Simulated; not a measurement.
# The band structure of 1T-SnSe₂ 5 layers in an electric field

1T-SnSe₂ 5 layers, a = 3.837 Å in the plane. A PBE calculation by the program (a plane-wave cutoff of 420 eV and 12 × 12 × 1 k-points). The field stands at right angles to the layer. Each panel has its zero at its own valence-band top.

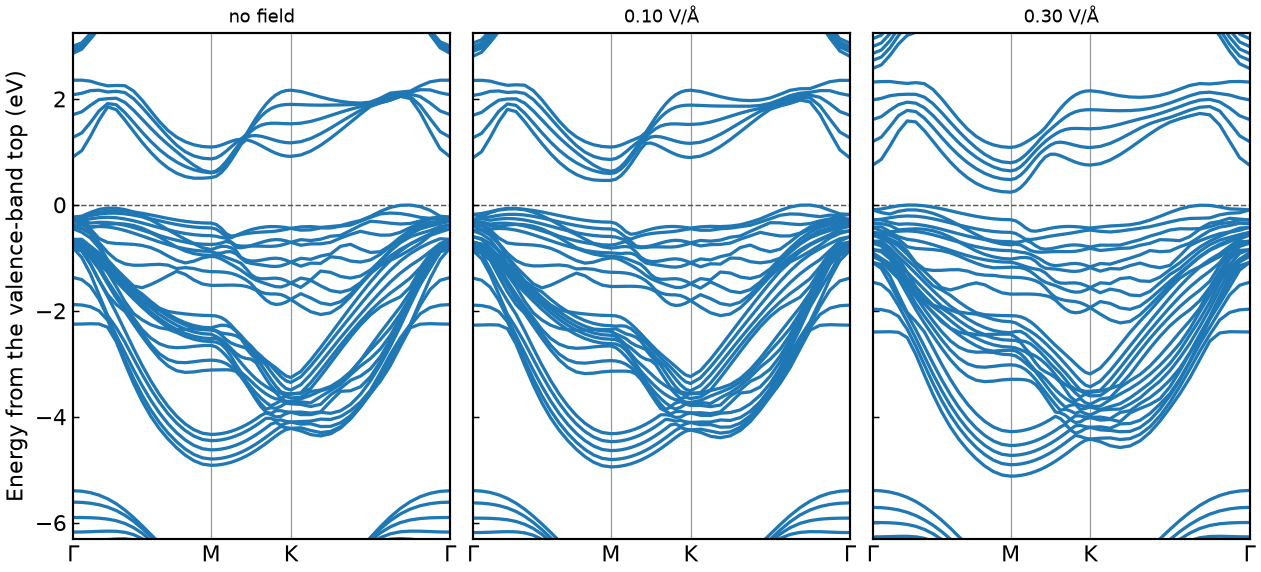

| field | gap on the path (eV) | smallest vertical gap (eV) | valence top | conduction bottom |
| --- | --- | --- | --- | --- |
| no field | 0.51 | 0.83 | between Γ and K (about 25 % of the way from Γ) | between M and Γ (about 6 % of the way from M) |
| 0.10 V/Å | 0.46 | 0.78 | between Γ and K (about 25 % of the way from Γ) | between M and Γ (about 6 % of the way from M) |
| 0.30 V/Å | 0.24 | 0.52 | between Γ and M (about 25 % of the way from Γ) | M |

The gap on this path is largest with no field, 0.51 eV, and smallest with 0.30 V/Å, 0.24 eV. Spin–orbit coupling is left out.

Run times and hardware (PBE-D3(BJ), SnSe2, 15 atoms, k-mesh 12×12×1, cutoff 420 eV), all on 4 threads of Arm Neoverse V1, shared host:

| run | runs | wall time |
| --- | --- | --- |
| SCF, bands and DOS | 1 | 3 min |
| SCF and bands | 2 | 3.2 to 3.5 min each |
